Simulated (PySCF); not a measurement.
# SiF2: frequency calculation

SiF2, computed with RKS PBE0-D4/def2-TZVP, density fitting (PySCF 2.14.0).

The geometry comes from this level: PBE0-D4/def2-TZVP.

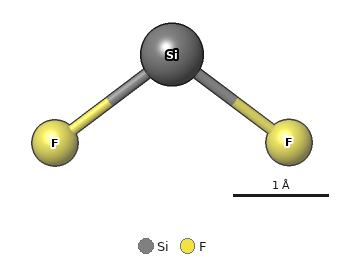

Fig. 1: The structure as given in the input (ball-and-stick view, seen at a tilt). Bond lengths as drawn: F–Si 1.60 Å.

## Summary

```csv
quantity,value
outcome,converged
total energy,−13308.0353 eV
hardware,"4 threads of Intel Xeon @ 2.50GHz, 180 GiB of memory available, shared host"
wall time,68 s (CPU time 3.1 min)
peak memory,1.3 GiB
```

## Input
```python
import json, numpy as np
from pyscf import gto, scf, dft, mp, cc
EV, BOHR = 27.211386245988, 0.529177210903
mol = gto.M(atom="""
Si -1.225982 0.997769 1.065930
F -2.021971 0.541266 -0.246350
F -0.248773 2.104833 0.446667
""", basis="def2-tzvp", charge=0, spin=0, max_memory=8670, verbose=0)
def mean_field(mol, dm=None):
    mf = dft.RKS(mol, xc="pbe0").density_fit()
    mf.conv_tol = 1e-9; mf.grids.level = 4
    mf.kernel(dm0=dm)
    if not mf.converged: mf = mf.newton().run(mf.mo_coeff, mf.mo_occ)
    assert mf.converged
    return mf
def d4(mol):
    from pyscf.dispersion.dftd4 import DFTD4Dispersion
    real = gto.M(atom=[(mol.atom_pure_symbol(i), mol.atom_coord(i)) for i in range(3)], unit='B', charge=mol.charge, spin=None, basis='def2-svp', verbose=0)
    r = DFTD4Dispersion(real, xc="pbe0", atm=True).get_dispersion(grad=True); return r["energy"], r["gradient"]
def energy_and_gradient(mol, dm=None):
    mf = mean_field(mol, dm); e, g = d4(mol)
    return mf, (mf.e_tot + e) * EV, (mf.nuc_grad_method().kernel()[:3] + g) * EV / BOHR
out = {}
from pyscf.hessian import thermo
mf = mean_field(mol); n = mol.natm; h = mf.Hessian().kernel(); x0 = mol.atom_coords()
for i in range(n):
    for a in range(3):
        g = []
        for s in (1, -1):
            x = x0.copy(); x[i, a] += s * 0.005; g.append(d4(mol.set_geom_(x, unit='B', inplace=False))[1])
        h[i, :, a, :] += (g[0] - g[1]) / 0.01
for i in range(n): h[i, i] -= h[i].sum(0)  # translational sum rule: the analytic Hessian lacks the grid's response
w = thermo.harmonic_analysis(mol, h, imaginary_freq=False)['freq_wavenumber']; r = w[w > 0] * 1.239842e-4; T = [298.15, 498.15, 698.15, 898.15]
print("Vibrations: " + " ".join(f"{a:.2f}" for a in w) + f" cm⁻¹, zero-point energy {r.sum() / 2:.6f} eV")
A = [r.sum() / 2 + 8.617333e-5 * t * np.log(1 - np.exp(-r / 8.617333e-5 / t)).sum() for t in T]
out.update(energy=(mf.e_tot + d4(mol)[0]) * EV, converged=True, hessian=(h.transpose(0, 2, 1, 3).reshape(3 * n, -1) * EV / BOHR**2).round(5).tolist(), temperatures=T, free_energy=A)
out['s2'] = mf.spin_square()[0]; out['nelec'] = mol.nelec
print(f"Total energy {out['energy']:.6f} eV, <S^2> {out['s2']:.4f}")
json.dump(out, open("out.json", "w"), default=float)
```

Run as:
```bash
OMP_NUM_THREADS=4 python run.py
```

## What the program printed
```
Vibrations: 339.57 856.05 870.95 cm⁻¹, zero-point energy 0.128111 eV
Total energy -13308.035336 eV, <S^2> 0.0000
```

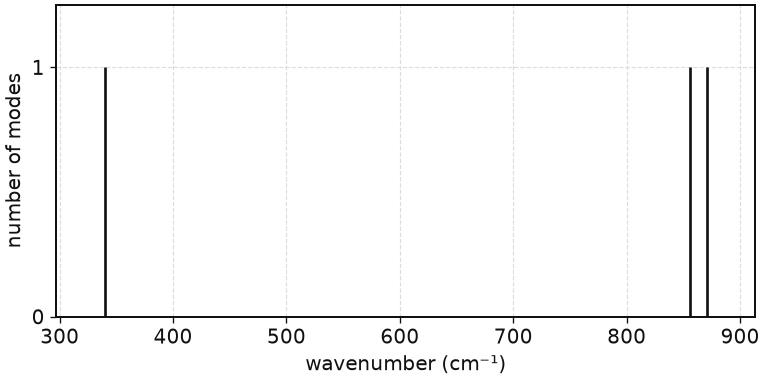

Fig. 2: Harmonic vibrational wavenumbers from the force constants; neighbouring modes closer than 3 cm⁻¹ are counted in one stick. 3 modes from 340 to 871 cm⁻¹, none imaginary.
